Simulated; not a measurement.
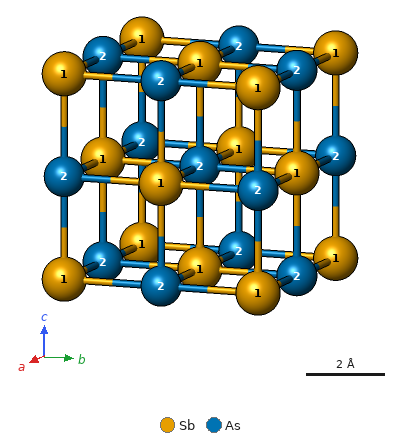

The input geometry (ball-and-stick view of the cell 4 times as large as that of the calculation, set on its symmetry axes, seen slightly off an axis; atoms are numbered from 1 in the order of the input). An atom can appear more than once, as a periodic image. Near neighbours in the periodic cell (some may lie outside the picture): Sb has 6 As at 2.69 Å; As has 6 Sb at 2.69 Å.

# Geometry relaxation of SbAs (part 1 of 2)

- system: SbAs (Fm-3m, 2 atoms in the cell)
- method: DFT, PBEsol, PAW with the program's default frozen-core files, scalar-relativistic, no spin polarisation

The structure was built on a prototype by a generator; it need not be a known phase. It belongs to a series of runs on one base structure; here: cell relaxed at zero pressure. Figures and captions count atoms from 1; the log counts them from 0 in places.

## The input
```yaml
crystal:
  lattice:
    - [0.0, 2.6855498755, 2.6855498755]
    - [2.6855498755, 0.0, 2.6855498755]
    - [2.6855498755, 2.6855498755, 0.0]
  atoms:
    - { symbol: Sb, position: [0.0, 0.0, 0.0] }
    - { symbol: As, position: [0.5, 0.5, 0.5] }
kpoints:
  mp_grid: { grid: [13, 13, 13] }
scf:
  occupations: { method: fermi_dirac, width: 0.05 }
hamiltonian:
  xc: pbesol
  pseudopotentials: { kind: paw }
output:
  forces: true
  stress: true
  write_density: true
  write_potential: true
  elf: true
  volumetric_format: npy
relax:
  f_tol: 0.005
  max_steps: 40
  cell: {}
```

Run on 1 thread of Arm Neoverse V2, 112 GiB of memory available, shared host.

Launch command:
```bash
dft run input.yaml --threads 1 --pin off --max-ram 3584MiB --backend cpu --events-out ev --progress --plain --runs-dir out
```

## What the program printed
```
Engine: dft, aarch64-unknown-linux-gnu
Pseudopotentials: kind: paw
Pseudopotential: Sb, paw, valence charge 15, recommended cutoff 420 eV (normal), Sb.paw
Pseudopotential: As, paw, valence charge 15, recommended cutoff 420 eV (normal), As.paw
Functional definition: PBEsol
  exchange = pbesol_x
  correlation = pbesol_c
Crystal: 2 atoms, lattice volume = 38.737 Å³
Basis set: ecut = 420 eV, 749 PW (Γ), exchange–correlation on 54×54×54 points (8 copies of the dense FFT grid, shifted against one another)
Bands: 19, of which v1, the nominal top of the filled ones, is band 15 counted from 1 (14 counted from 0)
Symmetry: 48 space group operations
Space group: Fm-3m (ITA 225), of the structure as read, at distance tolerance 3.4e-5 Å
k-points: 84 of 2197
Non-local potential: Sb, projectors of the file, l = 0: 2, l = 1: 2, l = 2: 2, l = 3: 2
Non-local potential: As, projectors of the file, l = 0: 2, l = 1: 2, l = 2: 3, l = 3: 1
PAW form: soft (Blöchl's): semilocal exchange-correlation on the pseudo side does not see the compensation charge
PAW frozen core: Sb, regenerated for the run's functional, and the local potential with it (the file was generated under x = pbe(κ = 0.804, μ = 0.2195149727645171), c = pbe(β = 0.06672455060314922))
PAW frozen core: As, regenerated for the run's functional, and the local potential with it (the file was generated under x = pbe(κ = 0.804, μ = 0.2195149727645171), c = pbe(β = 0.06672455060314922))
PAW one-centre angular grid: Sb, 590 points (default); XC on 64 Gauss nodes
PAW one-centre angular grid: As, 590 points (default); XC on 64 Gauss nodes
Initial density: superposition of atomic densities (neutral atoms: chi_scale 0, normalization atom), corrected by the library's trained network
Initial wavefunctions: pseudopotential atomic-orbital guess
Functional: x = pbesol(κ = 0.804, μ = 0.12345679012345678), c = pbesol(β = 0.046)
SCF iter   1: F=—  HF=-11220.462294 eV  |F-HF|=—  |Δ(HF+E_count)|=         —  Δρ=3.10e-3  dr2=3.43e-3  ethr=1.77e-3  ⟨swp⟩=5.9  Hψ=7917  notcnv=0
preconditioner: auto → Kerker (q_TF=auto, 2.615 Å⁻¹)  [metal: Δε(μ)=0.036 eV  Ē_g=10.881 eV  σ=0.050 eV  W_gap=0.17  n_scr=14 (ndim 8)  ℏωp=18.9 eV  f_vac=0.000  D(μ)=0.76/eV (n_scr^D=0)]
SCF iter   2: F=—  HF=-11220.460357 eV  |F-HF|=—  |Δ(HF+E_count)|=   1.94e-3  Δρ=1.83e-3  dr2=1.08e-3  ethr=1.14e-5  ⟨swp⟩=2.5  Hψ=3544  notcnv=0
SCF iter   3: F=—  HF=-11220.460064 eV  |F-HF|=—  |Δ(HF+E_count)|=   2.93e-4  Δρ=3.33e-4  dr2=6.70e-5  ethr=3.59e-6  ⟨swp⟩=2.0  Hψ=2224  notcnv=0
SCF iter   4: F=—  HF=-11220.460047 eV  |F-HF|=—  |Δ(HF+E_count)|=   1.74e-5  Δρ=1.17e-4  dr2=6.28e-6  ethr=2.23e-7  ⟨swp⟩=2.0  Hψ=1955  notcnv=0
SCF iter   5: F=—  HF=-11220.460045 eV  |F-HF|=—  |Δ(HF+E_count)|=   1.74e-6  Δρ=2.70e-5  dr2=3.30e-7  ethr=2.09e-8  ⟨swp⟩=2.0  Hψ=2847  notcnv=0
SCF iter   6: F=—  HF=-11220.460045 eV  |F-HF|=—  |Δ(HF+E_count)|=   1.51e-7  Δρ=1.46e-5  dr2=9.36e-8  ethr=3.33e-10  ⟨swp⟩=8.1  Hψ=10686  notcnv=0
SCF iter   7: F=-11220.460045 eV  HF=-11220.460045 eV  |F-HF|=1.86e-9  |Δ(HF+E_count)|=   9.74e-8  Δρ=3.70e-6  dr2=5.07e-9  ethr=3.12e-10  ⟨swp⟩=7.6  Hψ=9766  notcnv=0
SCF 1 converged in 7 iterations: F = -11220.460045 eV  dr2 = 5.07e-9
  greatest PAW one-centre occupation: 0.999 electrons in one spin orbital (limit 2), on the As atom at site 1 (counted from 0), in its partial waves of l = 2
relax step   1: F+E_penalty+E_count = -11220.46004501 eV  Δ(F+E_penalty+E_count) = +0.000e0 eV  max|allowed force component| = 9.532e-31 eV/Å  Δτ_max = 0.0000 Å  P = +25.352 GPa  Ω = 38.737 Å³  (7 SCF iters, dr2 threshold 1.00e-7 eV, accepted)
Crystal: 2 atoms, lattice volume = 44.683 Å³
Basis set: ecut = 420 eV, 893 PW (Γ), exchange–correlation on 54×54×54 points (8 copies of the dense FFT grid, shifted against one another)
Initial density: handed on by an earlier stage of this run
Initial wavefunctions: those handed on with the density
iter 1 solved again at ethr=4.31e-5 eV; its pass at ethr=3.10e-3 eV (dr2=1.29e-2 eV) is discarded
SCF iter   1: F=—  HF=-11220.995093 eV  |F-HF|=—  |Δ(HF+E_count)|=         —  Δρ=5.03e-3  dr2=1.29e-2  ethr=4.31e-5  ⟨swp⟩=1.5  Hψ=11213  notcnv=0
preconditioner: auto → Kerker (q_TF=auto, 2.553 Å⁻¹)  [metal: Δε(μ)=0.051 eV  Ē_g=9.941 eV  σ=0.050 eV  W_gap=0.25  n_scr=14 (ndim 8)  ℏωp=17.6 eV  f_vac=0.003  D(μ)=0.90/eV (n_scr^D=0)]
SCF iter   2: F=—  HF=-11220.995404 eV  |F-HF|=—  |Δ(HF+E_count)|=   3.11e-4  Δρ=3.47e-3  dr2=6.30e-3  ethr=4.30e-5  ⟨swp⟩=1.0  Hψ=1596  notcnv=0
SCF iter   3: F=—  HF=-11220.995897 eV  |F-HF|=—  |Δ(HF+E_count)|=   4.94e-4  Δρ=9.85e-4  dr2=6.84e-4  ethr=2.10e-5  ⟨swp⟩=2.0  Hψ=2016  notcnv=0
SCF iter   4: F=—  HF=-11220.995573 eV  |F-HF|=—  |Δ(HF+E_count)|=   3.24e-4  Δρ=4.74e-4  dr2=1.15e-4  ethr=2.28e-6  ⟨swp⟩=2.0  Hψ=2856  notcnv=0
SCF iter   5: F=—  HF=-11220.995625 eV  |F-HF|=—  |Δ(HF+E_count)|=   5.24e-5  Δρ=1.05e-4  dr2=4.37e-6  ethr=3.83e-7  ⟨swp⟩=2.9  Hψ=2861  notcnv=0
SCF iter   6: F=—  HF=-11220.995625 eV  |F-HF|=—  |Δ(HF+E_count)|=   5.05e-7  Δρ=3.34e-5  dr2=3.15e-7  ethr=1.46e-8  ⟨swp⟩=2.0  Hψ=2819  notcnv=0
SCF iter   7: F=-11220.995625 eV  HF=-11220.995625 eV  |F-HF|=7.50e-9  |Δ(HF+E_count)|=   1.47e-7  Δρ=5.66e-6  dr2=9.83e-9  ethr=6.67e-10  ⟨swp⟩=8.4  Hψ=9943  notcnv=0
SCF 2 converged in 7 iterations: F = -11220.995625 eV  dr2 = 9.83e-9
relax step   2: F+E_penalty+E_count = -11220.99562512 eV  Δ(F+E_penalty+E_count) = -5.356e-1 eV  max|allowed force component| = 9.532e-31 eV/Å  Δτ_max = 0.0000 Å  P = +5.937 GPa  Ω = 44.683 Å³  energy of the carried Pulay correction = -1.772e-3 eV  (7 SCF iters, dr2 threshold 2.00e-7 eV, accepted)
Crystal: 2 atoms, lattice volume = 46.880 Å³
Basis set: ecut = 420 eV, 941 PW (Γ), exchange–correlation on 54×54×54 points (8 copies of the dense FFT grid, shifted against one another)
iter 1 solved again at ethr=3.74e-6 eV; its pass at ethr=3.10e-3 eV (dr2=1.12e-3 eV) is discarded
SCF iter   1: F=—  HF=-11221.045146 eV  |F-HF|=—  |Δ(HF+E_count)|=         —  Δρ=1.40e-3  dr2=1.06e-3  ethr=3.74e-6  ⟨swp⟩=2.0  Hψ=10812  notcnv=0
preconditioner: auto → Kerker (q_TF=auto, 2.533 Å⁻¹)  [metal: Δε(μ)=0.065 eV  Ē_g=9.660 eV  σ=0.050 eV  W_gap=0.29  n_scr=14 (ndim 8)  ℏωp=17.1 eV  f_vac=0.000  D(μ)=0.86/eV (n_scr^D=0)]
SCF iter   2: F=—  HF=-11221.045159 eV  |F-HF|=—  |Δ(HF+E_count)|=   1.30e-5  Δρ=9.76e-4  dr2=5.50e-4  ethr=3.55e-6  ⟨swp⟩=1.0  Hψ=1596  notcnv=0
SCF iter   3: F=—  HF=-11221.045164 eV  |F-HF|=—  |Δ(HF+E_count)|=   4.20e-6  Δρ=2.27e-4  dr2=3.66e-5  ethr=1.83e-6  ⟨swp⟩=2.0  Hψ=2856  notcnv=0
SCF iter   4: F=—  HF=-11221.045153 eV  |F-HF|=—  |Δ(HF+E_count)|=   1.03e-5  Δρ=1.12e-4  dr2=5.88e-6  ethr=1.22e-7  ⟨swp⟩=2.0  Hψ=2851  notcnv=0
SCF iter   5: F=—  HF=-11221.045158 eV  |F-HF|=—  |Δ(HF+E_count)|=   4.23e-6  Δρ=2.53e-5  dr2=3.30e-7  ethr=1.96e-8  ⟨swp⟩=3.0  Hψ=2844  notcnv=0
SCF iter   6: F=-11221.045158 eV  HF=-11221.045158 eV  |F-HF|=4.32e-9  |Δ(HF+E_count)|=   1.05e-7  Δρ=6.16e-6  dr2=1.19e-8  ethr=6.67e-10  ⟨swp⟩=8.9  Hψ=11235  notcnv=0
SCF 3 converged in 6 iterations: F = -11221.045158 eV  dr2 = 1.19e-8
relax step   3: F+E_penalty+E_count = -11221.04515772 eV  Δ(F+E_penalty+E_count) = -4.953e-2 eV  max|allowed force component| = 2.136e-31 eV/Å  Δτ_max = 0.0000 Å  P = +1.544 GPa  Ω = 46.880 Å³  energy of the carried Pulay correction = -2.365e-3 eV  (6 SCF iters, dr2 threshold 2.00e-7 eV, accepted)
Crystal: 2 atoms, lattice volume = 47.874 Å³
iter 1 solved again at ethr=7.61e-7 eV; its pass at ethr=3.10e-3 eV (dr2=2.28e-4 eV) is discarded
SCF iter   1: F=—  HF=-11221.049197 eV  |F-HF|=—  |Δ(HF+E_count)|=         —  Δρ=5.73e-4  dr2=1.90e-4  ethr=7.61e-7  ⟨swp⟩=3.0  Hψ=10673  notcnv=0
preconditioner: auto → Kerker (q_TF=auto, 2.524 Å⁻¹)  [metal: Δε(μ)=0.106 eV  Ē_g=9.538 eV  σ=0.050 eV  W_gap=0.43  n_scr=14 (ndim 8)  ℏωp=17.0 eV  f_vac=0.000  D(μ)=0.85/eV (n_scr^D=0)]
SCF iter   2: F=—  HF=-11221.049195 eV  |F-HF|=—  |Δ(HF+E_count)|=   2.28e-6  Δρ=3.99e-4  dr2=9.66e-5  ethr=6.32e-7  ⟨swp⟩=1.0  Hψ=1596  notcnv=0
SCF iter   3: F=—  HF=-11221.049195 eV  |F-HF|=—  |Δ(HF+E_count)|=   9.91e-8  Δρ=1.03e-4  dr2=8.18e-6  ethr=3.22e-7  ⟨swp⟩=2.3  Hψ=2574  notcnv=0
SCF iter   4: F=—  HF=-11221.049192 eV  |F-HF|=—  |Δ(HF+E_count)|=   2.82e-6  Δρ=4.94e-5  dr2=1.20e-6  ethr=2.73e-8  ⟨swp⟩=2.0  Hψ=2855  notcnv=0
SCF iter   5: F=-11221.049193 eV  HF=-11221.049193 eV  |F-HF|=6.65e-9  |Δ(HF+E_count)|=   8.49e-7  Δρ=1.09e-5  dr2=6.35e-8  ethr=6.67e-10  ⟨swp⟩=7.7  Hψ=11404  notcnv=0
SCF 4 converged in 5 iterations: F = -11221.049193 eV  dr2 = 6.35e-8
relax step   4: F+E_penalty+E_count = -11221.04919306 eV  Δ(F+E_penalty+E_count) = -4.035e-3 eV  max|allowed force component| = 1.348e-30 eV/Å  Δτ_max = 0.0000 Å  P = -0.131 GPa  Ω = 47.874 Å³  energy of the carried Pulay correction = -2.624e-3 eV  (5 SCF iters, dr2 threshold 2.00e-7 eV, accepted)
Crystal: 2 atoms, lattice volume = 47.795 Å³
iter 1 solved again at ethr=5.71e-9 eV; its pass at ethr=3.10e-3 eV (dr2=1.71e-6 eV) is discarded
SCF iter   1: F=—  HF=-11221.049247 eV  |F-HF|=—  |Δ(HF+E_count)|=         —  Δρ=4.57e-5  dr2=9.46e-7  ethr=5.71e-9  ⟨swp⟩=3.0  Hψ=10407  notcnv=0
preconditioner: auto → Kerker (q_TF=auto, 2.525 Å⁻¹)  [metal: Δε(μ)=0.105 eV  Ē_g=9.549 eV  σ=0.050 eV  W_gap=0.43  n_scr=14 (ndim 8)  ℏωp=17.0 eV  f_vac=0.000  D(μ)=0.85/eV (n_scr^D=0)]
SCF iter   2: F=—  HF=-11221.049247 eV  |F-HF|=—  |Δ(HF+E_count)|=   7.67e-7  Δρ=3.10e-5  dr2=4.73e-7  ethr=3.15e-9  ⟨swp⟩=1.0  Hψ=1596  notcnv=0
SCF iter   3: F=—  HF=-11221.049247 eV  |F-HF|=—  |Δ(HF+E_count)|=   2.44e-9  Δρ=7.56e-6  dr2=4.66e-8  ethr=1.58e-9  ⟨swp⟩=2.0  Hψ=2016  notcnv=0
SCF iter   4: F=-11221.049247 eV  HF=-11221.049247 eV  |F-HF|=3.41e-9  |Δ(HF+E_count)|=   3.29e-8  Δρ=3.87e-6  dr2=7.45e-9  ethr=1.42e-10  ⟨swp⟩=8.2  Hψ=10544  notcnv=0
SCF 5 converged in 4 iterations: F = -11221.049247 eV  dr2 = 7.45e-9
relax step   5: F+E_penalty+E_count = -11221.04924653 eV  Δ(F+E_penalty+E_count) = -5.347e-5 eV  max|allowed force component| = 4.865e-30 eV/Å  Δτ_max = 0.0000 Å  P = -0.004 GPa  Ω = 47.795 Å³  energy of the carried Pulay correction = -2.603e-3 eV  (4 SCF iters, dr2 threshold 4.26e-8 eV, accepted)
Basis set: ecut = 420 eV, 941 PW (Γ), exchange–correlation on 60×60×60 points (8 copies of the dense FFT grid, shifted against one another)
Initial wavefunctions: pseudopotential atomic-orbital guess (no wavefunctions were taken with the density)
iter 1 solved again at ethr=1.52e-7 eV; its pass at ethr=3.10e-3 eV (dr2=4.55e-5 eV) is discarded
SCF iter   1: F=—  HF=-11221.052273 eV  |F-HF|=—  |Δ(HF+E_count)|=         —  Δρ=1.96e-4  dr2=1.75e-6  ethr=1.52e-7  ⟨swp⟩=3.0  Hψ=11745  notcnv=0
preconditioner: auto → Kerker (q_TF=auto, 2.525 Å⁻¹)  [metal: Δε(μ)=0.105 eV  Ē_g=9.548 eV  σ=0.050 eV  W_gap=0.43  n_scr=14 (ndim 8)  ℏωp=17.0 eV  f_vac=0.000  D(μ)=0.85/eV (n_scr^D=0)]
SCF iter   2: F=—  HF=-11221.052287 eV  |F-HF|=—  |Δ(HF+E_count)|=   1.36e-5  Δρ=1.05e-4  dr2=5.99e-7  ethr=5.82e-9  ⟨swp⟩=2.5  Hψ=2872  notcnv=0
SCF iter   3: F=—  HF=-11221.052292 eV  |F-HF|=—  |Δ(HF+E_count)|=   4.77e-6  Δρ=1.22e-5  dr2=1.96e-8  ethr=2.00e-9  ⟨swp⟩=2.0  Hψ=2018  notcnv=0
SCF iter   4: F=—  HF=-11221.052292 eV  |F-HF|=—  |Δ(HF+E_count)|=   2.04e-8  Δρ=3.33e-6  dr2=2.67e-9  ethr=6.54e-11  ⟨swp⟩=2.0  Hψ=2859  notcnv=0
SCF iter   5: F=—  HF=-11221.052292 eV  |F-HF|=—  |Δ(HF+E_count)|=   2.70e-9  Δρ=7.30e-7  dr2=3.68e-10  ethr=8.90e-12  ⟨swp⟩=2.7  Hψ=2704  notcnv=0
SCF iter   6: F=—  HF=-11221.052292 eV  |F-HF|=—  |Δ(HF+E_count)|=  2.18e-11  Δρ=2.55e-7  dr2=4.62e-11  ethr=1.23e-12  ⟨swp⟩=2.5  Hψ=2642  notcnv=0
SCF iter   7: F=-11221.052292 eV  HF=-11221.052292 eV  |F-HF|=3.64e-12  |Δ(HF+E_count)|=  3.64e-12  Δρ=4.88e-8  dr2=9.66e-13  ethr=1.00e-12  ⟨swp⟩=5.8  Hψ=6276  notcnv=0
SCF 6 converged in 7 iterations: F = -11221.052292 eV  dr2 = 9.66e-13
relax step   6: F+E_penalty+E_count = -11221.05229168 eV  Δ(F+E_penalty+E_count) = -3.045e-3 eV  max|allowed force component| = 4.437e-31 eV/Å  Δτ_max = 0.0000 Å  P = +0.075 GPa  Ω = 47.795 Å³  stress off target by 7.46e-2 GPa  SCF on the basis re-selected at this cell (its energy is not comparable with the rows above)  (7 SCF iters)
basis re-selected at this cell: Δ(F+E_penalty+E_count) = -3.045e-3 eV, ΔP = +0.078 GPa vs the last step (what re-selecting the basis moved, of the pressure what is left beyond the Pulay correction that the steps carried, after the strain that the cell walked since its last selection, with what the two solves' SCF thresholds leave and, on support functions, any second-order correction that the steps lacked; it is no measure of the basis error at this ecutwfc). The dense FFT grid was sized anew with the basis: this SCF ran on 30×30×30 points, the steps before it on 27×27×27, so part of this shift can come from that change (see relax.cell in the input reference). This SCF's stress stands 7.46e-2 GPa from its target on what of the cell is left free (relax.cell.stress_tol is 5.00e-2 GPa) and its largest allowed force component is 4.44e-31 eV/Å (relax.f_tol is 5.00e-3 eV/Å): not within both, so this SCF does not close the relaxation
Crystal: 2 atoms, lattice volume = 47.841 Å³
iter 1 solved again at ethr=2.01e-9 eV; its pass at ethr=3.10e-3 eV (dr2=6.02e-7 eV) is discarded
SCF iter   1: F=—  HF=-11221.052294 eV  |F-HF|=—  |Δ(HF+E_count)|=         —  Δρ=2.58e-5  dr2=3.93e-7  ethr=2.01e-9  ⟨swp⟩=3.0  Hψ=9222  notcnv=0
preconditioner: auto → Kerker (q_TF=auto, 2.524 Å⁻¹)  [metal: Δε(μ)=0.106 eV  Ē_g=9.542 eV  σ=0.050 eV  W_gap=0.43  n_scr=14 (ndim 8)  ℏωp=17.0 eV  f_vac=0.000  D(μ)=0.85/eV (n_scr^D=0)]
SCF iter   2: F=—  HF=-11221.052293 eV  |F-HF|=—  |Δ(HF+E_count)|=   5.91e-7  Δρ=1.79e-5  dr2=1.97e-7  ethr=1.31e-9  ⟨swp⟩=1.0  Hψ=1596  notcnv=0
SCF iter   3: F=—  HF=-11221.052293 eV  |F-HF|=—  |Δ(HF+E_count)|=   3.57e-9  Δρ=4.46e-6  dr2=1.63e-8  ethr=6.56e-10  ⟨swp⟩=1.2  Hψ=1805  notcnv=0
SCF iter   4: F=-11221.052293 eV  HF=-11221.052293 eV  |F-HF|=1.20e-9  |Δ(HF+E_count)|=   5.09e-9  Δρ=2.11e-6  dr2=2.39e-9  ethr=4.63e-11  ⟨swp⟩=7.1  Hψ=8138  notcnv=0
SCF 7 converged in 4 iterations: F = -11221.052293 eV  dr2 = 2.39e-9
relax step   7: F+E_penalty+E_count = -11221.05229295 eV  Δ(F+E_penalty+E_count) = -1.277e-6 eV  max|allowed force component| = 4.076e-30 eV/Å  Δτ_max = 0.0000 Å  P = +0.002 GPa  Ω = 47.841 Å³  energy of the carried Pulay correction = -9.800e-6 eV  (4 SCF iters, dr2 threshold 1.39e-8 eV, accepted)
iter 1 solved again at ethr=1.38e-7 eV; its pass at ethr=3.10e-3 eV (dr2=4.15e-5 eV) is discarded
SCF iter   1: F=—  HF=-11221.052297 eV  |F-HF|=—  |Δ(HF+E_count)|=         —  Δρ=2.24e-6  dr2=3.10e-9  ethr=1.38e-7  ⟨swp⟩=3.0  Hψ=11750  notcnv=0
eigensolver tolerance schedule: the retry pair's looser diagonalisation over-reported the residual by 13365.52 of it (diagonalisation noise at 1.48 of the residual, at the tolerance the schedule requests for it); recorded, not acted on — ethr = c·dr2/N_el stays at c = 1.0e-1
SCF iter   2: F=—  HF=-11221.052298 eV  |F-HF|=—  |Δ(HF+E_count)|=   1.60e-7  Δρ=1.48e-6  dr2=1.07e-9  ethr=1.03e-11  ⟨swp⟩=3.0  Hψ=3552  notcnv=0
SCF iter   3: F=—  HF=-11221.052298 eV  |F-HF|=—  |Δ(HF+E_count)|=  6.95e-10  Δρ=7.00e-7  dr2=3.41e-10  ethr=3.58e-12  ⟨swp⟩=2.6  Hψ=2840  notcnv=0
SCF iter   4: F=—  HF=-11221.052298 eV  |F-HF|=—  |Δ(HF+E_count)|=  7.82e-11  Δρ=3.59e-7  dr2=5.96e-11  ethr=1.14e-12  ⟨swp⟩=3.0  Hψ=2725  notcnv=0
SCF iter   5: F=-11221.052298 eV  HF=-11221.052298 eV  |F-HF|=1.27e-11  |Δ(HF+E_count)|=    0.00e0  Δρ=1.38e-7  dr2=1.01e-11  ethr=1.00e-12  ⟨swp⟩=5.9  Hψ=6796  notcnv=0
SCF 8 converged in 5 iterations: F = -11221.052298 eV  dr2 = 1.01e-11
relax step   8: F+E_penalty+E_count = -11221.05229757 eV  Δ(F+E_penalty+E_count) = -4.621e-6 eV  max|allowed force component| = 4.142e-30 eV/Å  Δτ_max = 0.0000 Å  P = +0.002 GPa  Ω = 47.841 Å³  stress off target by 1.98e-3 GPa  SCF on the basis re-selected at this cell (its energy is not comparable with the rows above)  (5 SCF iters)
```

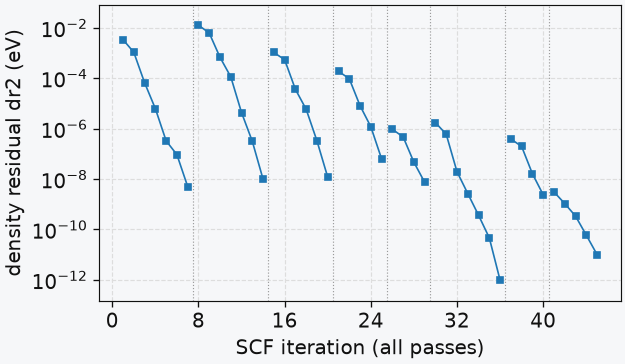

Convergence of the self-consistent field: density residual dr2 against the SCF iteration. The dotted lines part the SCF passes of the relaxation: geometry steps, rejected trials and re-solves on a re-selected basis. The 8 passes take 4 to 7 iterations each, 45 in all.

Cost: the run behind this (2 atoms in its input) took 27 s of wall time on one thread of Arm Neoverse V2. The machine was shared, so the time is rough. The program was a development build.
